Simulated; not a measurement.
Geometry relaxation, with input and output: As2C (part 1 of 3)

- system: As2C (slab, 3 atoms in the cell)
- method: DFT PBE+D3(BJ), scalar-relativistic, plane waves, PAW, spin-polarised

The input holds or restrains some coordinates. Forces given for the steps count only the free coordinates. Figures and captions count atoms from 1; the log counts them from 0 in places.

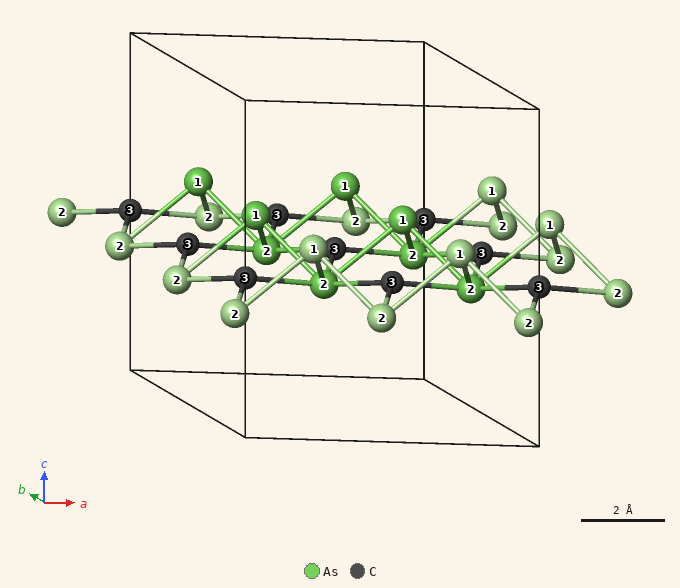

The starting structure (ball-and-stick view of the 2 × 2 repeat of the cell, with the vacuum cut short, seen slightly off an axis; neighbours outside the cell are drawn fainter; atoms are numbered from 1 in the order of the input). An atom can appear more than once, as a periodic image.

**The input**
```yaml
crystal:
  lattice:
    - [3.5713375816, 0.0, 0.0]
    - [-1.7856687908, 3.0928690711, 0.0]
    - [0.0, 0.0, 16.8976395127]
  atoms:
    - { symbol: As, position: [0.3333333333, 0.6666666667, 0.3194315696] }
    - { symbol: As, position: [0.6666666667, 0.3333333333, 0.236719454] }
    - { symbol: C, position: [1.0, 1.0, 0.2583236469], spin: 2.0 }
basis:
  ecutwfc: 420
kpoints:
  mp_grid: { grid: [9, 9, 1] }
hamiltonian:
  xc: pbe
  dispersion: d3bj
scf:
  occupations: { method: gaussian, width: 0.05 }
output:
  forces: true
  eigenvalues: true
  populations: true
  write_density: true
  write_potential: true
  elf: true
  volumetric_format: npy
magnetization:
  spin_polarized: true
relax:
  adjacent_minimum: "off"
  f_tol: 0.025
  max_steps: 16
  constraints: [{ sites: [0, 1] }, { sites: [2], fix: xy }]
efield:
  axis: 3
  dipole_correction: true
  ramp_width: 0.04
```

Launched with:
```bash
dft run input.yaml --threads 1 --pin off --max-ram 3072MiB --backend cpu --events-out ev --progress --plain --runs-dir out
```

**Output**
```
Engine: dft, aarch64-unknown-linux-gnu
Pseudopotentials: kind: paw
Pseudopotential: As, paw, valence charge 15, recommended cutoff 420 eV (normal), As.paw
Pseudopotential: C, paw, valence charge 4, recommended cutoff 420 eV (normal), C.paw
Functional definition: PBE
  parameter kappa = 0.804
  parameter beta = 0.06672455060314922
  exchange = pbe_x(kappa = kappa, mu = beta*pi^2/3)
  correlation = pbe_c(beta = beta)
Crystal: 3 atoms, lattice volume = 186.646 Å³
Basis set: ecut = 420 eV, 3615 PW (Γ), exchange–correlation on 48×48×240 points (8 copies of the dense FFT grid, shifted against one another)
Bands: 22, of which v1, the nominal top of the filled ones, is band 17 counted from 1 (16 counted from 0)
Symmetry: 6 space group operations
k-points: 12 of 81 (time reversal used)
Non-local potential: As, projectors of the file, l = 0: 2, l = 1: 2, l = 2: 3, l = 3: 1
Non-local potential: C, projectors of the file, l = 0: 2, l = 1: 2, l = 2: 1
PAW form: soft (Blöchl's): semilocal exchange-correlation on the pseudo side does not see the compensation charge
PAW one-centre angular grid: As, 590 points (default); XC on 64 Gauss nodes
PAW one-centre angular grid: C, 110 points (default); XC on 64 Gauss nodes
Initial density: superposition of atomic densities (neutral atoms: chi_scale 0, normalization atom)
Starting moments: Σ|m| = 2 μB on 1 of 3 sites
Initial wavefunctions: pseudopotential atomic-orbital guess
Functional: x = pbe(κ = 0.804, μ = 0.2195149727645171), c = pbe(β = 0.06672455060314922)
SCF iter   1: F=—  HF=-9958.302088 eV  |F-HF|=—  |Δ(HF+E_count)|=         —  Δρ=3.18e-2 (↑9.55e-3 ↓3.18e-2)  dr2=3.45e0  dr2_m=5.04e-1  M=0.592 μB ∫|m|=0.716 μB  β_m=0.30  ethr=3.10e-3  p=0.000 e·Å  D=1.25e-7 V/Å  ΔV_dip=-0.00 eV  dr2_dipole=3.31e-2  V_vac-E_F(+/−)=5.77/5.77 eV  ⟨swp⟩=8.0  Hψ=2755  notcnv=0
efield: sawtooth ramp at fractional position 0.7581 (placed from the atoms, in the widest stretch of the axis that holds none; the zero of the levels goes with the place), width 0.0400; the density the first Hamiltonian is built on has a dipole p = 0.000 e·Å; the dipole correction subtracts the counter field D = 1.25e-7 V/Å, which shifts the + side's vacuum level by -0.00 eV against the − side's; the planar-averaged density in the ramp window peaks in size at 2.1e-7 e/Å³
preconditioner: auto → none  [insulator: Δε(μ)=0.088 eV  Ē_g=10.637 eV  σ=0.050 eV  W_gap=0.78  n_scr=16 (ndim 8)  ℏωp=10.2 eV  f_vac=0.688  D(μ)=2.02/eV (n_scr^D=6)  ε∞_Penn≈1.9]
SCF iter   2: F=—  HF=-9957.970891 eV  |F-HF|=—  |Δ(HF+E_count)|=   3.31e-1  Δρ=1.70e-2 (↑1.70e-2 ↓1.33e-2)  dr2=7.44e-1  dr2_m=3.46e-1  M=0.592 μB ∫|m|=0.643 μB  β_m=0.30  ethr=3.10e-3  p=0.078 e·Å  D=7.60e-2 V/Å  ΔV_dip=-1.28 eV  dr2_dipole=1.72e-1  V_vac-E_F(+/−)=3.94/5.22 eV  ⟨swp⟩=3.0  Hψ=1045  notcnv=0  defer=18  κ⁻¹=1.0e0(r=1)
preconditioner: auto → LDOS  [metal: Δε(μ)=0.037 eV  Ē_g=10.379 eV  σ=0.050 eV  W_gap=0.37  n_scr=16 (ndim 8)  ℏωp=10.2 eV  f_vac=0.694  D(μ)=1.80/eV (n_scr^D=6)]
spin=Collinear: LDOS preconditioning applied to the charge; magnetization (m = ρ↑ − ρ↓) channel mixes plain (no charge-response kernel on spin).
SCF iter   3: F=—  HF=-9958.071493 eV  |F-HF|=—  |Δ(HF+E_count)|=   1.01e-1  Δρ=1.46e-2 (↑1.07e-2 ↓1.46e-2)  dr2=1.99e-1  dr2_m=2.52e-1  M=0.334 μB ∫|m|=0.460 μB  β_m=0.30  ethr=2.19e-3  p=0.032 e·Å  D=3.10e-2 V/Å  ΔV_dip=-0.52 eV  dr2_dipole=1.47e-2  V_vac-E_F(+/−)=4.54/5.06 eV  ⟨swp⟩=2.5  Hψ=809  notcnv=0  defer=19  κ⁻¹=1.1e-2(r=2)
SCF iter   4: F=—  HF=-9958.160359 eV  |F-HF|=—  |Δ(HF+E_count)|=   8.89e-2  Δρ=1.02e-2 (↑1.02e-2 ↓9.50e-3)  dr2=1.68e-2  dr2_m=1.63e-1  M=0.272 μB ∫|m|=0.376 μB  β_m=0.30  ethr=5.86e-4  p=0.005 e·Å  D=4.67e-3 V/Å  ΔV_dip=-0.08 eV  dr2_dipole=1.90e-3  V_vac-E_F(+/−)=4.40/4.48 eV  ⟨swp⟩=3.0  Hψ=837  notcnv=0  defer=20  κ⁻¹=4.8e-4(r=3)
SCF iter   5: F=—  HF=-9958.231556 eV  |F-HF|=—  |Δ(HF+E_count)|=   7.12e-2  Δρ=7.78e-3 (↑7.40e-3 ↓7.78e-3)  dr2=2.74e-3  dr2_m=9.80e-2  M=0.260 μB ∫|m|=0.328 μB  β_m=0.30  ethr=4.93e-5  p=-0.007 e·Å  D=-7.15e-3 V/Å  ΔV_dip=0.12 eV  dr2_dipole=5.12e-5  V_vac-E_F(+/−)=4.52/4.40 eV  ⟨swp⟩=2.2  Hψ=821  notcnv=0  defer=21  κ⁻¹=8.9e-5(r=4)
SCF iter   6: F=—  HF=-9958.276019 eV  |F-HF|=—  |Δ(HF+E_count)|=   4.45e-2  Δρ=6.44e-3 (↑6.44e-3 ↓6.31e-3)  dr2=7.58e-4  dr2_m=6.94e-2  M=0.188 μB ∫|m|=0.260 μB  β_m=0.30  ethr=8.07e-6  p=-0.007 e·Å  D=-6.87e-3 V/Å  ΔV_dip=0.12 eV  dr2_dipole=4.06e-5  V_vac-E_F(+/−)=4.48/4.36 eV  ⟨swp⟩=3.2  Hψ=1026  notcnv=0  defer=21  κ⁻¹=1.1e-5(r=5)
SCF iter   7: F=—  HF=-9958.305688 eV  |F-HF|=—  |Δ(HF+E_count)|=   2.97e-2  Δρ=5.10e-3 (↑5.09e-3 ↓5.10e-3)  dr2=1.13e-4  dr2_m=4.44e-2  M=0.166 μB ∫|m|=0.220 μB  β_m=0.30  ethr=2.23e-6  p=-0.008 e·Å  D=-7.31e-3 V/Å  ΔV_dip=0.12 eV  dr2_dipole=3.27e-8  V_vac-E_F(+/−)=4.46/4.34 eV  ⟨swp⟩=2.5  Hψ=777  notcnv=0  defer=20  κ⁻¹=7.9e-6(r=6)
SCF iter   8: F=—  HF=-9958.324508 eV  |F-HF|=—  |Δ(HF+E_count)|=   1.88e-2  Δρ=4.16e-3 (↑4.16e-3 ↓4.14e-3)  dr2=6.82e-5  dr2_m=2.94e-2  M=0.138 μB ∫|m|=0.184 μB  β_m=0.46  ethr=3.32e-7  p=-0.007 e·Å  D=-7.01e-3 V/Å  ΔV_dip=0.12 eV  dr2_dipole=2.33e-6  V_vac-E_F(+/−)=4.44/4.32 eV  ⟨swp⟩=3.7  Hψ=1134  notcnv=0  defer=21
Mixer restart at iter 8: flushing history
spin-set hold released at iteration 8 (site moments contracting): the magnetisation degrees of freedom join the quasi-Newton model from the next iteration; the mixer history was flushed
SCF iter   9: F=—  HF=-9958.342599 eV  |F-HF|=—  |Δ(HF+E_count)|=   1.81e-2  Δρ=3.11e-3 (↑3.11e-3 ↓3.03e-3)  dr2=4.04e-4  dr2_m=1.60e-2  M=0.086 μB ∫|m|=0.133 μB  β_m=0.65  ethr=2.00e-7  p=-0.007 e·Å  D=-7.07e-3 V/Å  ΔV_dip=0.12 eV  dr2_dipole=5.38e-5  V_vac-E_F(+/−)=4.43/4.31 eV  ⟨swp⟩=3.1  Hψ=887  notcnv=0  defer=21
density mixer auto → msr1: a metal under ldos (density of states about μ 0.87 of a free-electron gas's, 16 screened modes)
SCF iter  10: F=—  HF=-9958.361638 eV  |F-HF|=—  |Δ(HF+E_count)|=   1.90e-2  Δρ=4.97e-4 (↑4.17e-4 ↓4.97e-4)  dr2=2.35e-4  dr2_m=3.20e-4  M=-0.003 μB ∫|m|=0.018 μB  β_m=0.64  ethr=2.00e-7  p=-0.011 e·Å  D=-1.11e-2 V/Å  ΔV_dip=0.19 eV  dr2_dipole=1.98e-5  V_vac-E_F(+/−)=4.45/4.26 eV  ⟨swp⟩=4.8  Hψ=1390  notcnv=0  defer=21
SCF iter  11: F=—  HF=-9958.362072 eV  |F-HF|=—  |Δ(HF+E_count)|=   4.34e-4  Δρ=2.12e-4 (↑1.85e-4 ↓2.12e-4)  dr2=4.09e-5  dr2_m=6.22e-5  M=0.003 μB ∫|m|=0.015 μB  β_m=0.82  ethr=2.00e-7  p=-0.010 e·Å  D=-9.86e-3 V/Å  ΔV_dip=0.17 eV  dr2_dipole=3.75e-6  V_vac-E_F(+/−)=4.45/4.28 eV  ⟨swp⟩=2.9  Hψ=1190  notcnv=0  defer=21
SCF iter  12: F=—  HF=-9958.362218 eV  |F-HF|=—  |Δ(HF+E_count)|=   1.47e-4  Δρ=9.09e-5 (↑9.09e-5 ↓7.89e-5)  dr2=2.40e-5  dr2_m=1.04e-5  M=0.004 μB ∫|m|=0.009 μB  β_m=0.80  ethr=4.60e-8  p=-0.011 e·Å  D=-1.06e-2 V/Å  ΔV_dip=0.18 eV  dr2_dipole=3.38e-6  V_vac-E_F(+/−)=4.45/4.28 eV  ⟨swp⟩=19.7  Hψ=6281  notcnv=0
SCF iter  13: F=—  HF=-9958.362237 eV  |F-HF|=—  |Δ(HF+E_count)|=   1.84e-5  Δρ=4.56e-5 (↑2.77e-5 ↓4.56e-5)  dr2=3.02e-6  dr2_m=2.05e-6  M=0.002 μB ∫|m|=0.004 μB  β_m=0.82  ethr=4.60e-8  p=-0.011 e·Å  D=-1.02e-2 V/Å  ΔV_dip=0.17 eV  dr2_dipole=2.52e-7  V_vac-E_F(+/−)=4.45/4.28 eV  ⟨swp⟩=15.6  Hψ=5375  notcnv=0
SCF iter  14: F=—  HF=-9958.362241 eV  |F-HF|=—  |Δ(HF+E_count)|=   4.26e-6  Δρ=2.17e-5 (↑2.17e-5 ↓2.16e-5)  dr2=1.32e-6  dr2_m=6.96e-7  M=0.001 μB ∫|m|=0.002 μB  β_m=0.88  ethr=8.88e-9  p=-0.011 e·Å  D=-1.03e-2 V/Å  ΔV_dip=0.17 eV  dr2_dipole=2.27e-7  V_vac-E_F(+/−)=4.45/4.28 eV  ⟨swp⟩=13.7  Hψ=5002  notcnv=0
SCF iter  15: F=—  HF=-9958.362243 eV  |F-HF|=—  |Δ(HF+E_count)|=   1.62e-6  Δρ=1.18e-5 (↑9.80e-6 ↓1.18e-5)  dr2=1.19e-7  dr2_m=1.91e-7  M=0.000 μB ∫|m|=0.001 μB  β_m=0.94  ethr=3.88e-9  p=-0.011 e·Å  D=-1.03e-2 V/Å  ΔV_dip=0.17 eV  dr2_dipole=1.59e-8  V_vac-E_F(+/−)=4.45/4.28 eV  ⟨swp⟩=12.6  Hψ=4305  notcnv=0
SCF iter  16: F=-9958.362243 eV  HF=-9958.362243 eV  |F-HF|=5.20e-9  |Δ(HF+E_count)|=   4.85e-7  Δρ=2.19e-6 (↑1.60e-6 ↓2.19e-6)  dr2=1.60e-8  dr2_m=4.71e-9  M=-0.000 μB ∫|m|=0.000 μB  ethr=3.49e-10  p=-0.011 e·Å  D=-1.03e-2 V/Å  ΔV_dip=0.17 eV  dr2_dipole=2.95e-9  V_vac-E_F(+/−)=4.45/4.28 eV  ⟨swp⟩=11.8  Hψ=4108  notcnv=0
WARN: the starting moments were not kept: the SCF closed with an absolute magnetisation of 1.0e-4 μB, where they sum to 2 μB in size (1 site). That is at most 0.1 of that sum. Measured as dr2_m measures the in/out step, that magnetisation stands 1.6e-9 eV from none, at or under the dr2_threshold of 1.6e-5 eV: it is no larger than a step whose dr2_m would equal this threshold. The system may hold no moment; this SCF shows only that its start led to no more than that. To try another start: raise the starting moments (crystal.atoms[].spin, magnetization.per_species, magnetization.initial_magnetization, or on a non-collinear deck that types none of these the spinor_matrix: blocks that start its atoms; where the total moment is fixed, keep their sum and leave initial_magnetization as it is; typed ones take the place of any that the run laid by itself, positive ones on a crystal's lanthanoids without a Hubbard term where scf.initial_density.shell_occupations: [] is typed) or, if the notice of its spin-set hold's release reads "site moments contracting" or "site moments show no strong build", lengthen the hold (scf.mixing.spin_hold: { on: { confirm: 4 } }). Each may lead to a state that holds a moment. A second SCF, from the converged charge density, with the starting moments and any scf.initial_density.shell_occupations laid on it anew, would have followed, and was not run: the deck does not ask for one (magnetization.retry_lost_moments is false, the default). To let it run, set magnetization.retry_lost_moments: true and run the deck again, where that key's refused combinations let it; where memory then withholds it, that run's warning says so.
SCF 1 converged in 16 iterations: F = -9958.362243 eV  dr2 = 1.60e-8
  greatest PAW one-centre occupation: 1.000 electrons in one spin orbital (limit 2), on the As atom at site 1 (counted from 0), in its partial waves of l = 2
relax step   1: F+E_penalty+E_count = -9958.36224319 eV  Δ(F+E_penalty+E_count) = +0.000e0 eV  max|allowed force component| = 2.130e-1 eV/Å  Δτ_max = 0.0000 Å  (16 SCF iters, dr2 threshold 1.56e-5 eV, accepted)
Initial density: handed on by an earlier stage of this run
Starting moments: Σ|m| = 2 μB on 1 of 3 sites; this step starts from the density that it was given
Initial wavefunctions: those handed on with the density
iter 1 solved again at ethr=3.08e-6 eV; its pass at ethr=3.10e-3 eV (dr2=1.05e-3 eV) is discarded
SCF iter   1: F=—  HF=-9958.365989 eV  |F-HF|=—  |Δ(HF+E_count)|=         —  Δρ=9.25e-4 (↑5.00e-4 ↓9.25e-4)  dr2=1.09e-3  dr2_m=7.75e-4  M=0.011 μB ∫|m|=0.026 μB  β_m=0.30  ethr=3.08e-6  p=-0.011 e·Å  D=-1.03e-2 V/Å  ΔV_dip=0.17 eV  dr2_dipole=3.92e-5  V_vac-E_F(+/−)=4.46/4.29 eV  ⟨swp⟩=2.0  Hψ=1868  notcnv=0  defer=20
efield: sawtooth ramp at fractional position 0.7581 (handed on by an earlier solve), width 0.0400; the density the first Hamiltonian is built on has a dipole p = -0.011 e·Å; the dipole correction subtracts the counter field D = -1.03e-2 V/Å, which shifts the + side's vacuum level by +0.17 eV against the − side's; the planar-averaged density in the ramp window peaks in size at 2.0e-7 e/Å³
preconditioner: auto → none  [insulator: Δε(μ)=0.073 eV  Ē_g=10.340 eV  σ=0.050 eV  W_gap=0.63  n_scr=16 (ndim 8)  ℏωp=10.2 eV  f_vac=0.701  D(μ)=1.65/eV (n_scr^D=6)  ε∞_Penn≈2.0]
SCF iter   2: F=—  HF=-9958.366437 eV  |F-HF|=—  |Δ(HF+E_count)|=   4.48e-4  Δρ=6.17e-4 (↑4.97e-4 ↓6.17e-4)  dr2=6.57e-4  dr2_m=4.64e-4  M=0.011 μB ∫|m|=0.022 μB  β_m=0.30  ethr=3.08e-6  p=-0.013 e·Å  D=-1.29e-2 V/Å  ΔV_dip=0.22 eV  dr2_dipole=1.30e-4  V_vac-E_F(+/−)=4.48/4.26 eV  ⟨swp⟩=2.0  Hψ=613  notcnv=0  defer=20  κ⁻¹=1.0e0(r=1)
density mixer auto → broyden: gapped, with few screened modes (density of states about μ 0.86 of a free-electron gas's, 16 screened modes)
SCF iter   3: F=—  HF=-9958.366617 eV  |F-HF|=—  |Δ(HF+E_count)|=   1.81e-4  Δρ=5.26e-4 (↑4.00e-4 ↓5.26e-4)  dr2=2.80e-4  dr2_m=3.36e-4  M=0.010 μB ∫|m|=0.020 μB  β_m=1.20  ethr=1.93e-6  p=-0.010 e·Å  D=-9.69e-3 V/Å  ΔV_dip=0.16 eV  dr2_dipole=2.99e-5  V_vac-E_F(+/−)=4.45/4.29 eV  ⟨swp⟩=2.0  Hψ=596  notcnv=0  defer=20  κ⁻¹=7.1e-2(r=2)
SCF iter   4: F=—  HF=-9958.367222 eV  |F-HF|=—  |Δ(HF+E_count)|=   6.05e-4  Δρ=1.24e-4 (↑1.24e-4 ↓5.77e-5)  dr2=1.53e-5  dr2_m=9.19e-6  M=0.006 μB ∫|m|=0.008 μB  β_m=0.70  ethr=8.24e-7  p=-0.011 e·Å  D=-1.02e-2 V/Å  ΔV_dip=0.17 eV  dr2_dipole=2.61e-7  V_vac-E_F(+/−)=4.46/4.29 eV  ⟨swp⟩=2.5  Hψ=704  notcnv=0  defer=20  κ⁻¹=2.0e-2(r=3)
SCF iter   5: F=—  HF=-9958.367232 eV  |F-HF|=—  |Δ(HF+E_count)|=   9.89e-6  Δρ=6.72e-5 (↑6.72e-5 ↓3.90e-5)  dr2=3.81e-6  dr2_m=2.98e-6  M=0.004 μB ∫|m|=0.006 μB  β_m=0.67  ethr=4.51e-8  p=-0.010 e·Å  D=-1.01e-2 V/Å  ΔV_dip=0.17 eV  dr2_dipole=5.87e-9  V_vac-E_F(+/−)=4.46/4.29 eV  ⟨swp⟩=2.4  Hψ=696  notcnv=0  defer=20  κ⁻¹=1.4e-3(r=4)
iter 6 did not close the SCF: its close was put off for a magnetic moment that had not settled (scf_convergence_deferred on its scf_iter line)
SCF iter   6: F=-9958.367238 eV  HF=-9958.367238 eV  |F-HF|=7.53e-7  |Δ(HF+E_count)|=   5.68e-6  Δρ=2.78e-5 (↑2.78e-5 ↓2.47e-5)  dr2=7.56e-7  dr2_m=7.82e-7  M=0.002 μB ∫|m|=0.003 μB  β_m=0.82  ethr=8.34e-9  p=-0.010 e·Å  D=-1.02e-2 V/Å  ΔV_dip=0.17 eV  dr2_dipole=5.22e-9  V_vac-E_F(+/−)=4.46/4.29 eV  ⟨swp⟩=16.0  Hψ=4942  notcnv=0  κ⁻¹=2.8e-4(r=5)
iter 7 did not close the SCF: its close was put off for a magnetic moment that had not settled (scf_convergence_deferred on its scf_iter line)
SCF iter   7: F=-9958.367240 eV  HF=-9958.367240 eV  |F-HF|=1.77e-8  |Δ(HF+E_count)|=   1.94e-6  Δρ=7.32e-6 (↑7.32e-6 ↓6.86e-6)  dr2=1.06e-8  dr2_m=8.20e-8  M=0.000 μB ∫|m|=0.001 μB  β_m=0.88  ethr=2.22e-9  p=-0.010 e·Å  D=-1.01e-2 V/Å  ΔV_dip=0.17 eV  dr2_dipole=4.77e-10  V_vac-E_F(+/−)=4.46/4.29 eV  ⟨swp⟩=9.2  Hψ=3902  notcnv=0  κ⁻¹=1.9e-5(r=6)
iter 8 did not close the SCF: its close was put off for a magnetic moment that had not settled (scf_convergence_deferred on its scf_iter line)
SCF iter   8: F=-9958.367240 eV  HF=-9958.367240 eV  |F-HF|=6.35e-10  |Δ(HF+E_count)|=   1.27e-7  Δρ=2.36e-6 (↑1.86e-6 ↓2.36e-6)  dr2=4.62e-9  dr2_m=6.00e-9  M=0.000 μB ∫|m|=0.000 μB  β_m=0.30  ethr=3.10e-11  p=-0.010 e·Å  D=-1.01e-2 V/Å  ΔV_dip=0.17 eV  dr2_dipole=1.58e-10  V_vac-E_F(+/−)=4.46/4.29 eV  ⟨swp⟩=7.1  Hψ=3565  notcnv=0  κ⁻¹=1.2e-6(r=7)
SCF iter   9: F=-9958.367240 eV  HF=-9958.367240 eV  |F-HF|=4.19e-9  |Δ(HF+E_count)|=   7.59e-9  Δρ=6.93e-7 (↑4.54e-7 ↓6.93e-7)  dr2=6.85e-10  dr2_m=4.67e-10  M=-0.000 μB ∫|m|=0.000 μB  ethr=1.36e-11  p=-0.010 e·Å  D=-1.01e-2 V/Å  ΔV_dip=0.17 eV  dr2_dipole=8.05e-11  V_vac-E_F(+/−)=4.46/4.29 eV  ⟨swp⟩=6.8  Hψ=3473  notcnv=0
the starting moments were not kept: the SCF closed with an absolute magnetisation of 3.2e-5 μB, where they sum to 2 μB in size (1 site). That is at most 0.1 of that sum. Measured as dr2_m measures the in/out step, that magnetisation stands 1.1e-10 eV from none, at or under the dr2_threshold of 2.8e-6 eV: it is no larger than a step whose dr2_m would equal this threshold.
SCF 2 converged in 9 iterations: F = -9958.367240 eV  dr2 = 6.85e-10
[... from here on the iterations of each SCF are left out, up to the last one ...]
```

The PBE+D3(BJ) relaxation behind this (3 atoms in its input) took 91 s of wall time on one thread of Arm Neoverse V2, with a peak memory of 0.42 GiB. The host was shared, so the time is rough. The program was a development build.
